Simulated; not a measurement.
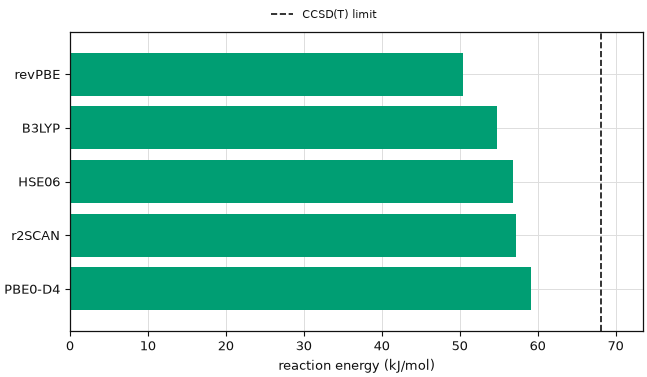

Electronic reaction energy of CH₄BrClGe (Cl[CH]([GeH3])Br) + HCl (Cl) → CHBrCl₂ (ClC(Cl)Br) + GeH₄ ([GeH4]) (SMILES in brackets) at several levels (functionals in def2-TZVPP unless a basis is named), isolated molecules at PBE0-D4 triple-zeta geometries, minima by their frequencies, no zero-point or thermal terms. The line is frozen-core CCSD(T) at the basis limit (MP2 extrapolated from triple and quadruple zeta, plus CCSD(T) less MP2 in a smaller set). No dispersion term is added to revPBE, B3LYP, HSE06 and r2SCAN.

What range do the values span, the line included?

Answer. From 50.4 kJ/mol (revPBE) to 68.1 kJ/mol (CCSD(T) limit).

Give the values.

Answer.
```tsv
level	kJ/mol	less CCSD(T) limit
revPBE	50.4	−17.7
B3LYP	54.7	−13.4
HSE06	56.9	−11.2
r2SCAN	57.2	−10.9
PBE0-D4	59.1	−9.0
CCSD(T) limit	68.1	0.0
```

Note: no scalar relativity up to krypton; outer-core shells are correlated without core-valence functions, which makes the correlated values less sure.
